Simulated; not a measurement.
# Cl$_{2}$F$_{2}$Ge···NH$_{2}$ (doublet): what the fields show

The calculation's input:

```
crystal:
  periodic: [false, false, false]
  atoms:
    - { symbol: Ge, position_ang: [0.0, 0.0, 0.0] }
    - { symbol: Cl, position_ang: [0.0, 0.0, 2.47] }
    - { symbol: F, position_ang: [1.5842, 0.0, -0.5594] }
    - { symbol: Cl, position_ang: [-1.0456, 1.8115, -0.7393] }
    - { symbol: F, position_ang: [-0.7913, -1.3709, -0.5594] }
    - { symbol: "N", position_ang: [0.0, 0.0, 4.5] }
    - { symbol: H, position_ang: [-0.496, -0.7725, 5.03] }
    - { symbol: H, position_ang: [0.496, 0.7725, 5.03] }
magnetization:
  spin_polarized: true
  initial_magnetization: 1
basis:
  gaussian: { orbitals: def2-SVP }
hamiltonian:
  xc: pbe
relax:
  f_tol: 0.15
  max_steps: 25
  restrain:
    - { distance: [1, 5], at: 2.93, k: 30.0 }
    - { distance: [0, 1], at: 2.22, k: 30.0 }
output:
  orbitals: {}
```

Command:

```sh
dft run input.yaml --threads 4 --pin off --max-ram 5120MiB --backend cpu --events-out ev --progress --plain --runs-dir out
```

The fields are those of the run's last geometry, not of the input's.

Not at a stationary point (largest force 0.9 eV/Å).

Computed with UKS PBE/def2-SVP.

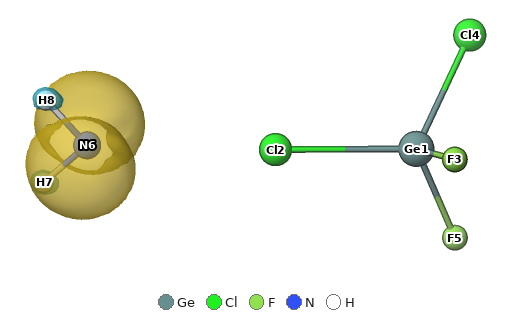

Figure 1. Isosurfaces of the spin density (α minus β) at +0.04 (yellow) and −0.04 e/Å³ (cyan), seen at a tilt.

**Describe the spin distribution.**

The unpaired spin (1 electron) lies mostly on N6 (about 0.9), in electrons by Hirshfeld's partition.

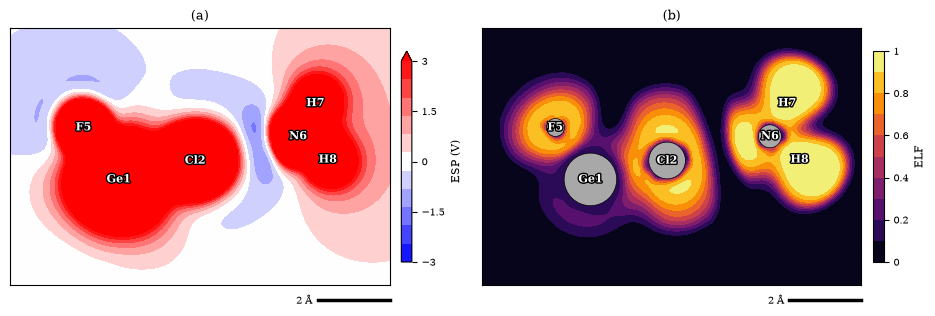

Figure 2. (a) electrostatic potential; (b) electron localisation function on the plane of atoms Cl2, Ge1 and F5. Grey discs cover the atomic cores in the ELF map.

**What do the fields say about this system?**

Atoms in the plane: Ge, Cl, F, N and H. N6···Cl2 (2.93 Å): the ELF dips to about 0.05 between them. Ge–F (1.74 Å): the ELF peaks at about 0.80 in the valence shell of F, 0.5 Å from its nucleus, and is about 0.25 at the midpoint. N–H (1.04 Å): the ELF climbs to about 1 towards the hydrogen, as it does in any bond to H (a covalent bond by its length). Ge–Cl (2.19 Å): the ELF peaks at about 0.80 in the valence shell of Cl, 0.9 Å from its nucleus, and is about 0.65 at the midpoint. The ELF also peaks beside Cl2 and F5, away from the bonds: non-bonding electrons, paired or unpaired. Outside the dense part of the complex the potential is most negative (−1.4 V) near N6.

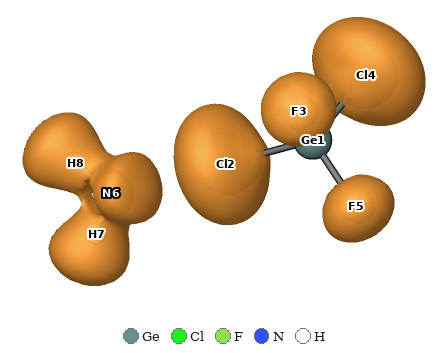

Figure 3. Isosurface of the ELF at 0.75 (orange), seen at a tilt. Only the valence region is drawn (cores and ρ < 0.01 e/Å³ removed).

**Identify the bonds, lone pairs and shells in this picture.**

The surface consists of two regions wrapped around Cl (the valence shell of each), two regions wrapped around F (the valence shell of each) and one joined region spread over several atoms (H, N), in which their bonds and any lone pairs are merged.

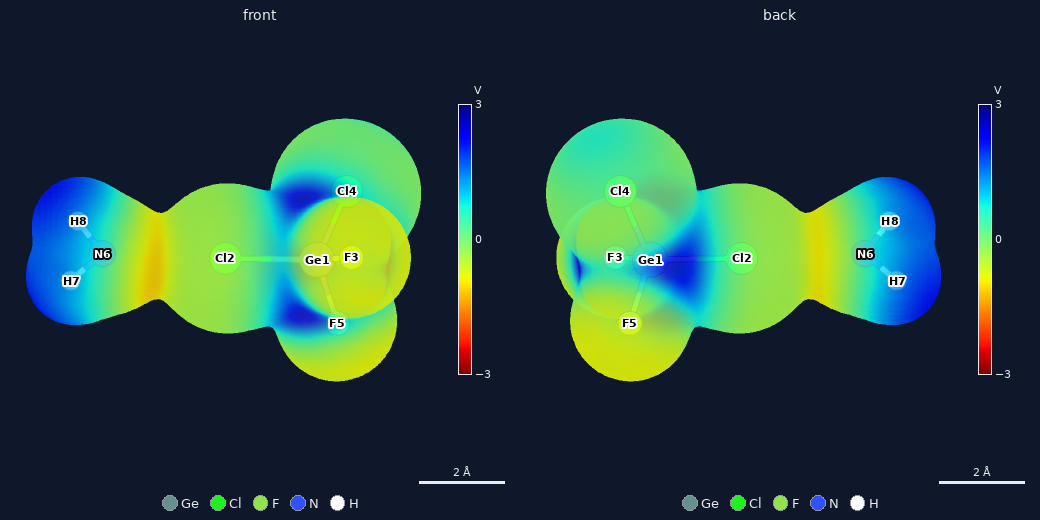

Figure 4. The molecular electrostatic potential painted on the density surface at 0.004 e/bohr³, seen from the front and from behind; the colour scale runs from red (negative) to blue (positive).

**Describe the electrostatic potential map.**

The most negative region (about −1.1 V) lies over N6, the most positive (about +2.4 V) over Ge1. Cl4 shows a σ-hole: about +0.7 V at the tip opposite its bond, against about −0.1 V on its flanks. N6 is a likely acceptor of a hydrogen bond.

Run time: the PBE/def2-SVP relaxation behind this (8 atoms in its input) took 23 s of wall time on 4 threads of Arm Neoverse V1, with a peak memory of 0.23 GiB. The host was shared with other jobs. The program was a development build.
